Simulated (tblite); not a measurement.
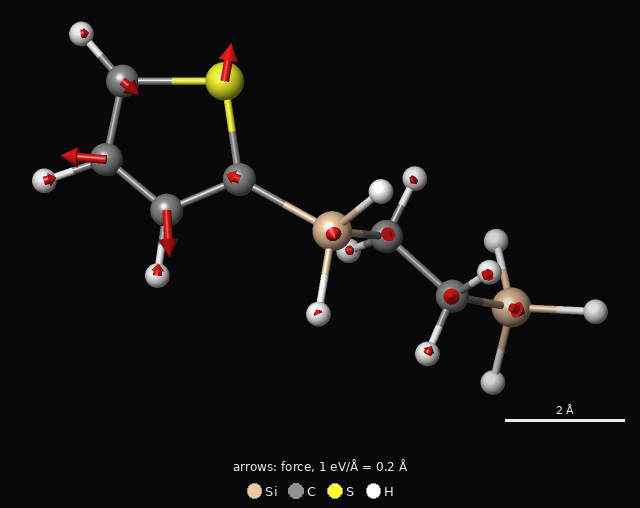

Starting geometry of C₆H₁₂SSi₂ with the computed forces as red arrows. Style: ball-and-stick. Shown from a free direction.

The calculation used tblite, GFN2-xTB geometry optimisation, gas phase. 

Q: Is this structure relaxed? If not, where do the atoms go?

A: It isn't relaxed: the largest force vector, on C atoms, is 3.98 eV/Å. The final displacements have little in common with the starting forces (cosine between the two patterns 0.14). Over 87 geometry steps the energy falls by 18.8 kcal/mol. The atom that moves furthest after the best rigid fit is an H atom (0.63 Å). By element the largest moves are H 0.63 Å, C 0.24 Å, Si 0.16 Å, S 0.08 Å. Some distances before and after: C–Si 1.842 → 1.904 Å, C–C 1.355 → 1.411 Å, C–S 1.686 → 1.735 Å, C–Si 1.826 → 1.875 Å. Bond angles that change, for instance: S–C–H 131.8° → 119.5°, C–C–S 101.5° → 111.9°, C–S–C 99.1° → 91.8°. Among other motions, torsion angles change about C–Si by about 40°. The run took 1.7 s on 1 thread of Arm Neoverse N1, on a shared host.
